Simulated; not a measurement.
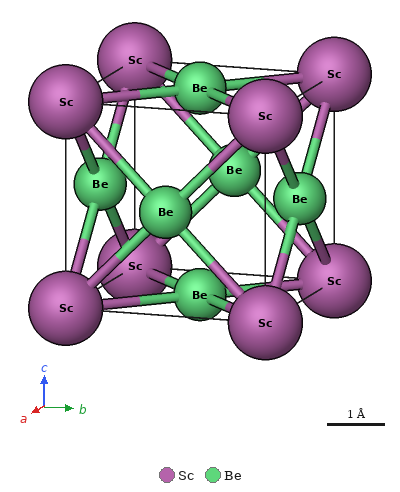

*The structure as given in the input (ball-and-stick view of the cell of the calculation, seen slightly off an axis).*

**Run report: ScBe$_{3}$, single-point calculation**

ScBe$_{3}$ (Pm-3m, 4 atoms in the cell), computed with DFT, PBE, plane waves, PAW, no spin polarisation.

The structure was made by swapping elements on the sites of another compound; it need not be a known phase.

**Input**
```yaml
crystal:
  lattice:
    - [3.707863277, 0.0, 0.0]
    - [0.0, 3.707863277, 0.0]
    - [0.0, 0.0, 3.707863277]
  atoms:
    - { symbol: Sc, position: [0.0, 0.0, 0.0] }
    - { symbol: Be, position: [0.0, 0.5, 0.5] }
    - { symbol: Be, position: [0.5, 0.0, 0.5] }
    - { symbol: Be, position: [0.5, 0.5, 0.0] }
basis:
  ecutwfc: 420
kpoints:
  mp_grid: { grid: [12, 12, 12], shift: [0.5, 0.5, 0.5] }
hamiltonian:
  xc: pbe
scf:
  occupations: { method: gaussian, width: 0.1 }
  convergence: { dr2_threshold: 1.0e-08 }
output:
  forces: true
  eigenvalues: true
  stress: true
```

Launch command:
```bash
dft run input.yaml --threads 1 --pin off --max-ram 2560MiB --backend cpu --events-out ev --progress --plain --runs-dir out
```

**Output**
```
Warning: output.stress: scf.convergence.dr2_threshold = 1e-8 eV is looser than the 4e-10 eV advised for a printed stress (1e-10 eV for each atom of the cell: 4). What an SCF threshold leaves in a stress goes as its square root, and in the free energy as the threshold itself, and one threshold admits the most on a small cell: of the crystals measured, under no hybrid functional and no lock of the moments, on runs that ended without the residual-converged pass, on stresses that held no estimate of that error, the worst erred by over 100 MPa in a component at 1e-7 eV an atom and by under 5 at 1e-10. Set scf.convergence.dr2_threshold to 4e-10 eV or tighter. The threshold is an SCF's pass mark: one that does not reach it within its budget of iterations ends unconverged, or closes short of it on a stop that the run arms, and scf.convergence.dr2_threshold's page says what that costs each kind of run
Engine: dft, x86_64-unknown-linux-gnu
Pseudopotentials: kind: paw
Pseudopotential: Sc, paw, valence charge 11, recommended cutoff 420 eV (normal), Sc.paw
Pseudopotential: Be, paw, valence charge 2, recommended cutoff 420 eV (normal), Be.paw
Functional definition: PBE
  parameter kappa = 0.804
  parameter beta = 0.06672455060314922
  exchange = pbe_x(kappa = kappa, mu = beta*pi^2/3)
  correlation = pbe_c(beta = beta)
Crystal: 4 atoms, lattice volume = 50.977 Å³
Basis set: ecut = 420 eV, 1021 PW (Γ), exchange–correlation on 50×50×50 points (8 copies of the dense FFT grid, shifted against one another)
Bands: 13, of which v1, the nominal top of the filled ones, is band 9 counted from 1 (8 counted from 0)
Symmetry: 48 space group operations
Space group: Pm-3m (ITA 221), of the structure as read, at distance tolerance 3.7e-5 Å
k-points: 56 of 1728
Non-local potential: Sc, projectors of the file, l = 0: 3, l = 1: 2, l = 2: 3, l = 3: 1
Non-local potential: Be, projectors of the file, l = 0: 2, l = 1: 2, l = 2: 1
PAW form: soft (Blöchl's): semilocal exchange-correlation on the pseudo side does not see the compensation charge
PAW one-centre angular grid: Sc, 590 points (default); XC on 64 Gauss nodes
PAW one-centre angular grid: Be, 110 points (default); XC on 64 Gauss nodes
Initial density: superposition of atomic densities (neutral atoms: chi_scale 0, normalization atom), corrected by the library's trained network
Initial wavefunctions: pseudopotential atomic-orbital guess
Functional: x = pbe(κ = 0.804, μ = 0.2195149727645171), c = pbe(β = 0.06672455060314922)
SCF iter   1: F=—  HF=-2413.032059 eV  |F-HF|=—  |Δ(HF+E_count)|=         —  Δρ=5.49e-3  dr2=2.91e-2  ethr=1.77e-3  ⟨swp⟩=5.1  Hψ=3812  notcnv=0
preconditioner: auto → none  [metal: Δε(μ)=0.036 eV  Ē_g=5.223 eV  σ=0.100 eV  W_gap=0.20  n_scr=6 (ndim 8)  ℏωp=15.6 eV  f_vac=0.000  D(μ)=3.08/eV (n_scr^D=26)  sad-step TF]
SCF iter   2: F=—  HF=-2413.027160 eV  |F-HF|=—  |Δ(HF+E_count)|=   4.90e-3  Δρ=3.62e-3  dr2=1.29e-2  ethr=1.71e-4  ⟨swp⟩=1.0  Hψ=1176  notcnv=0
SCF iter   3: F=—  HF=-2413.023930 eV  |F-HF|=—  |Δ(HF+E_count)|=   3.23e-3  Δρ=2.07e-4  dr2=1.09e-5  ethr=7.56e-5  ⟨swp⟩=2.2  Hψ=1167  notcnv=0
SCF iter   4: F=—  HF=-2413.023838 eV  |F-HF|=—  |Δ(HF+E_count)|=   9.23e-5  Δρ=2.25e-5  dr2=3.11e-7  ethr=6.40e-8  ⟨swp⟩=2.4  Hψ=1192  notcnv=0
SCF iter   5: F=—  HF=-2413.023838 eV  |F-HF|=—  |Δ(HF+E_count)|=   1.24e-7  Δρ=4.87e-6  dr2=2.69e-8  ethr=1.83e-9  ⟨swp⟩=2.4  Hψ=1076  notcnv=0  defer=2
SCF iter   6: F=-2413.023838 eV  HF=-2413.023838 eV  |F-HF|=8.69e-11  |Δ(HF+E_count)|=   4.71e-9  Δρ=8.08e-7  dr2=1.64e-10  ethr=5.88e-11  ⟨swp⟩=4.7  Hψ=2208  notcnv=0
SCF 1 converged in 6 iterations: F = -2413.023838 eV  dr2 = 1.64e-10
  greatest PAW one-centre occupation: 0.998 electrons in one spin orbital (limit 2), on the Sc atom at site 0 (counted from 0), in its partial waves of l = 0
SCF converged after 6 iterations
Free energy (F): -2413.023838 eV
Harris-Foulkes:  -2413.023838 eV  (|F-HF|=8.69e-11)
Internal energy: -2413.007824 eV  (E = F + TS)
E sigma→0 (E₀):  -2413.015831 eV
Entropy (-TS):   -0.016015 eV (-4.004 meV/atom)
Fermi energy:    7.320842 eV
--- Per-component energies (eV) ---
  E_band       = -154.882498
  E_kinetic    = 317.391889
  E_local      = -985.064272  (includes V_loc(G=0)·N_el)
  E_nonlocal   = 96.961594
  E_hartree    = 362.429660
  E_xc         = -161.254733
  E_vxc        = -188.531011  (∫ρ·V_xc dr)
  E_paw        = -1134.268745  (= ΣΔE_a)
  E_vpaw       = -120.500045  (= ΣTr[D̂ρ^β])
  E_aug_tail   = 0.000009  (compensation charges beyond the density's cutoff)
  E_ewald      = -909.203225
  E_smearing   = -0.016015  (= −TS)
  E_closure    = -0.000000  (closes the sum)
  Σ components = -2413.023838   (vs F -2413.023838, Δ=0.00e0)
--- Forces (eV/Å), atoms counted from 1 ---
  atom   1  Sc    -0.00000000     0.00000000     0.00000000
  atom   2  Be     0.00000000     0.00000000     0.00000000
  atom   3  Be     0.00000000    -0.00000000     0.00000000
  atom   4  Be     0.00000000    -0.00000000    -0.00000000
  max |Σ_I F_I| component: 1.42e-30 eV/Å
--- Stress (GPa, compression-positive) ---
        0.065163       0.000000       0.000000
        0.000000       0.065163       0.000000
       -0.000000       0.000000       0.065163
  P = ⅓ Tr σ = 0.0652 GPa (0.652 kbar)
--- Band table (eV; the first three rows and the last of 56) ---
  k-point 0: bands = ["-40.8209", "-19.4938", "-19.4938", "-19.4938", "-0.1764", "6.8086", "6.8086", "7.4265", "7.8803", "7.8803", "10.4330", "10.4330", "10.6142"]
  k-point 1: bands = ["-40.8203", "-19.5038", "-19.4926", "-19.4926", "-0.0364", "6.0807", "6.8298", "7.3377", "7.8045", "8.4680", "10.2705", "10.4497", "10.7586"]
  k-point 2: bands = ["-40.8193", "-19.5212", "-19.4907", "-19.4907", "0.2398", "5.1791", "6.8698", "7.3047", "7.6664", "9.0518", "10.1632", "10.5279", "10.9087"]
  k-point 55: bands = ["-40.8076", "-19.5533", "-19.5533", "-19.5533", "4.5301", "5.5413", "5.5413", "5.7439", "6.3471", "6.3471", "6.4512", "11.4988", "11.4988"]
```

**Summary**

```tsv
quantity	value
outcome	converged
space group (tolerance 0.01 Å)	Pm-3m (221)
electrons treated	17
free energy	−2413.0238 eV
Fermi energy	7.321 eV
gap on the k-point mesh	none (metallic)
pressure	0.07 GPa
largest force (length of the vector)	under 0.001 eV/Å
hardware	1 thread of Intel Xeon (Sapphire Rapids), 176 GiB of memory available, shared host
wall time	1.9 s
peak memory	0.36 GiB
```

**Remarks**

Settings chosen away from the usual ones: kpoints.mp_grid.shift set to [0.5, 0.5, 0.5]; scf.convergence.dr2_threshold set to 1e-08. Warnings of the run: the SCF threshold is looser than advised for the printed stress.
